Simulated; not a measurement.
**Single-point calculation of TaS3**

The run: single-point calculation of TaS3 (Pm-3m, 4 atoms in the cell). Method and program: DFT PBE, scalar-relativistic, plane waves, PAW, no spin polarisation.

The structure was made by swapping elements on the sites of another compound; it need not be a known phase. It belongs to a series of runs on one base structure; here: ReO3 type (Pm-3m, No. 221).

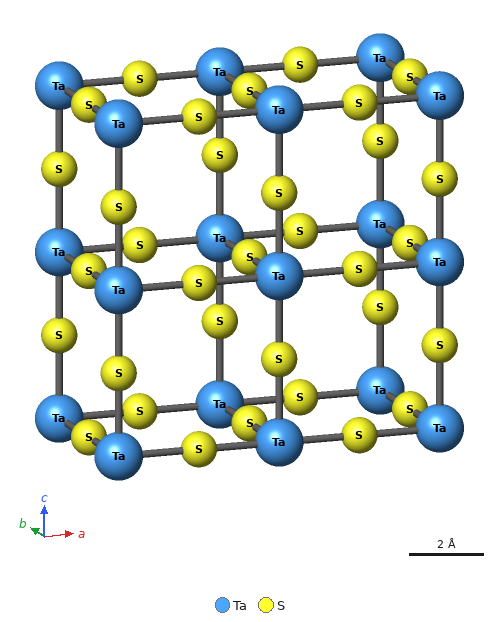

*The input geometry (ball-and-stick view of the cell of the calculation, repeated 2 × 1 × 2, seen slightly off an axis).*

### Results in brief

- outcome: converged
- space group (tolerance 0.01 Å): Pm-3m (221)
- electrons treated: 31
- free energy: −12639.6303 eV
- Fermi energy: 4.963 eV
- gap on the k-point mesh: none (metallic)
- pressure: 9.31 GPa
- largest force (length of the vector): under 0.001 eV/Å
- hardware: 1 thread of Arm Neoverse V2, 112 GiB of memory available, shared host
- wall time: 1.5 s
- peak memory: 0.31 GiB

### Remarks

Spin–orbit coupling is left out, which matters for Ta. The cell holds an odd number of electrons but the run has no spin polarisation, so it comes out as a metal. The cell is under a pressure of 9.3 GPa at this level, so it is not at its equilibrium volume.

### Input file
```yaml
crystal:
  lattice:
    - [4.6542095162, 0.0, 0.0]
    - [0.0, 4.6542095162, 0.0]
    - [0.0, 0.0, 4.6542095162]
  atoms:
    - { symbol: Ta, position: [0.0, 0.0, 0.0] }
    - { symbol: S, position: [0.5, 0.0, 0.0] }
    - { symbol: S, position: [0.0, 0.5, 0.0] }
    - { symbol: S, position: [0.0, 0.0, 0.5] }
basis:
  ecutwfc: 420
kpoints:
  mp_grid: { grid: [4, 4, 4] }
hamiltonian:
  xc: pbe
scf:
  occupations: { method: gaussian, width: 0.1 }
  lower_state_search: "off"
output:
  forces: true
  stress: true
  eigenvalues: true
```

Launched with:
```bash
dft run input.yaml --threads 1 --pin off --max-ram 2560MiB --backend cpu --events-out ev --progress --plain --runs-dir out
```

### The program's output
```
Engine: dft, aarch64-unknown-linux-gnu
Pseudopotentials: kind: paw
Pseudopotential: Ta, paw, valence charge 13, recommended cutoff 420 eV (normal), Ta.paw
Pseudopotential: S, paw, valence charge 6, recommended cutoff 420 eV (normal), S.paw
Functional definition: PBE
  parameter kappa = 0.804
  parameter beta = 0.06672455060314922
  exchange = pbe_x(kappa = kappa, mu = beta*pi^2/3)
  correlation = pbe_c(beta = beta)
Crystal: 4 atoms, lattice volume = 100.818 Å³
Basis set: ecut = 420 eV, 1935 PW (Γ), exchange–correlation on 64×64×64 points (8 copies of the dense FFT grid, shifted against one another)
Bands: 20, of which v1, the nominal top of the filled ones, is band 16 counted from 1 (15 counted from 0)
Symmetry: 48 space group operations
Space group: Pm-3m (ITA 221), of the structure as read, at distance tolerance 4.7e-5 Å
k-points: 10 of 64
Non-local potential: Ta, projectors of the file, l = 0: 3, l = 1: 2, l = 2: 2, l = 3: 1
Non-local potential: S, projectors of the file, l = 0: 2, l = 1: 2, l = 2: 2
PAW form: soft (Blöchl's): semilocal exchange-correlation on the pseudo side does not see the compensation charge
PAW one-centre angular grid: Ta, 590 points (default); XC on 64 Gauss nodes
PAW one-centre angular grid: S, 110 points (default); XC on 64 Gauss nodes
Initial density: superposition of atomic densities (neutral atoms: chi_scale 0, normalization atom), corrected by the library's trained network
Initial wavefunctions: pseudopotential atomic-orbital guess
Functional: x = pbe(κ = 0.804, μ = 0.2195149727645171), c = pbe(β = 0.06672455060314922)
SCF iter   1: F=—  HF=-12639.636036 eV  |F-HF|=—  |Δ(HF+E_count)|=         —  Δρ=6.13e-3  dr2=7.75e-2  ethr=1.77e-3  ⟨swp⟩=5.8  Hψ=1036  notcnv=0
preconditioner: auto → LDOS  [metal: Δε(μ)=0.011 eV  Ē_g=7.902 eV  σ=0.100 eV  W_gap=0.06  n_scr=18 (ndim 8)  ℏωp=17.7 eV  f_vac=0.138  D(μ)=8.00/eV (n_scr^D=80)  β→1.0]
SCF iter   2: F=—  HF=-12639.629493 eV  |F-HF|=—  |Δ(HF+E_count)|=   6.54e-3  Δρ=9.80e-4  dr2=4.14e-4  ethr=2.50e-4  ⟨swp⟩=1.0  Hψ=280  notcnv=0  defer=2
SCF iter   3: F=—  HF=-12639.629939 eV  |F-HF|=—  |Δ(HF+E_count)|=   4.46e-4  Δρ=5.72e-4  dr2=7.07e-4  ethr=1.34e-6  ⟨swp⟩=2.0  Hψ=316  notcnv=0  defer=2
SCF iter   4: F=—  HF=-12639.629871 eV  |F-HF|=—  |Δ(HF+E_count)|=   6.81e-5  Δρ=6.03e-5  dr2=7.82e-6  ethr=1.34e-6  ⟨swp⟩=2.3  Hψ=249  notcnv=0  defer=2
SCF iter   5: F=—  HF=-12639.630311 eV  |F-HF|=—  |Δ(HF+E_count)|=   4.40e-4  Δρ=1.06e-5  dr2=9.04e-8  ethr=3.23e-10  ⟨swp⟩=5.8  Hψ=1136  notcnv=0
SCF iter   6: F=-12639.630311 eV  HF=-12639.630311 eV  |F-HF|=1.62e-9  |Δ(HF+E_count)|=   6.19e-8  Δρ=2.17e-6  dr2=9.34e-9  ethr=2.92e-10  ⟨swp⟩=2.7  Hψ=716  notcnv=0
SCF 1 converged in 6 iterations: F = -12639.630311 eV  dr2 = 9.34e-9
  greatest PAW one-centre occupation: 0.999 electrons in one spin orbital (limit 2), on the Ta atom at site 0 (counted from 0), in its partial waves of l = 0
SCF converged after 6 iterations
Free energy (F): -12639.630311 eV
Harris-Foulkes:  -12639.630311 eV  (|F-HF|=1.62e-9)
Internal energy: -12639.589178 eV  (E = F + TS)
E sigma→0 (E₀):  -12639.609744 eV
Entropy (-TS):   -0.041133 eV (-10.283 meV/atom)
Fermi energy:    4.963248 eV
--- Per-component energies (eV) ---
  E_band       = -306.725843
  E_kinetic    = 689.773974
  E_local      = -1982.097497  (includes V_loc(G=0)·N_el)
  E_nonlocal   = 100.783232
  E_hartree    = 739.771593
  E_xc         = -509.767274
  E_vxc        = -466.102559  (∫ρ·V_xc dr)
  E_paw        = -10198.161361  (= ΣΔE_a)
  E_vpaw       = -128.629937  (= ΣTr[D̂ρ^β])
  E_aug_tail   = 0.000170  (compensation charges beyond the density's cutoff)
  E_ewald      = -1479.892014
  E_smearing   = -0.041133  (= −TS)
  E_closure    = 0.000000  (closes the sum)
  Σ components = -12639.630311   (vs F -12639.630311, Δ=0.00e0)
--- Forces (eV/Å), atoms counted from 1 ---
  atom   1  Ta    -0.00000000     0.00000000     0.00000000
  atom   2  S      0.00000000    -0.00000000     0.00000000
  atom   3  S      0.00000000     0.00000000     0.00000000
  atom   4  S      0.00000000     0.00000000     0.00000000
  max |Σ_I F_I| component: 2.24e-30 eV/Å
--- Stress (GPa, compression-positive) ---
        9.313674       0.000000      -0.000000
        0.000000       9.313674       0.000000
        0.000000       0.000000       9.313674
  P = ⅓ Tr σ = 9.3137 GPa (93.137 kbar)
--- Band table (eV; the first three rows and the last of 10) ---
  k-point 0: bands = ["-62.9966", "-29.6012", "-29.6012", "-29.6012", "-8.5230", "-6.9697", "-6.9697", "1.6196", "1.6196", "1.6196", "4.2917", "4.2917", "4.2917", "4.9383", "4.9383", "4.9383", "5.0021", "5.0021", "5.0021", "7.9692"]
  k-point 1: bands = ["-62.9965", "-29.6086", "-29.6010", "-29.6010", "-8.2903", "-6.9565", "-6.8531", "0.6711", "1.7340", "1.7340", "3.0719", "3.0719", "3.6475", "4.0696", "4.7626", "4.7626", "4.9651", "6.9568", "6.9568", "7.9917"]
  k-point 2: bands = ["-62.9965", "-29.6160", "-29.6009", "-29.6009", "-8.0601", "-6.9431", "-6.6753", "-0.3296", "2.1336", "2.1336", "2.1714", "2.1714", "3.0378", "3.8674", "4.7736", "4.7736", "4.9925", "8.0099", "8.3642", "8.3642"]
  k-point 9: bands = ["-62.9962", "-29.6152", "-29.6152", "-29.6152", "-6.5617", "-6.5617", "-6.5617", "-1.5280", "0.1729", "0.1729", "0.6615", "0.6615", "0.6615", "5.7923", "5.7923", "5.7923", "9.0819", "9.0819", "9.0819", "10.0823"]
```

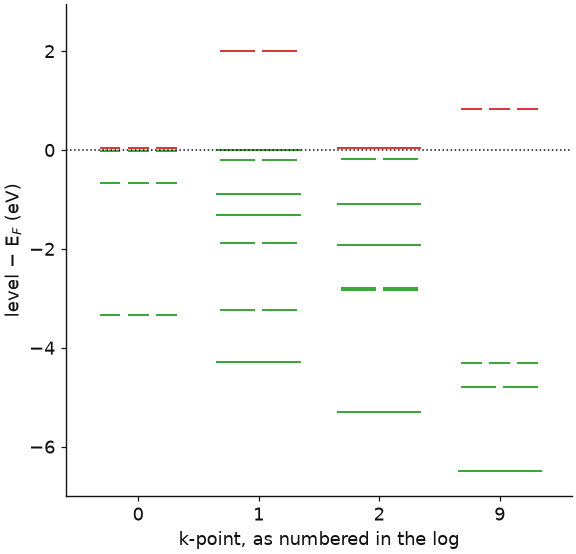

*Kohn–Sham levels near the Fermi level (dotted) at the few k-points that the log prints; levels within 0.02 eV of each other stand side by side.*

The system is metallic on the full mesh.
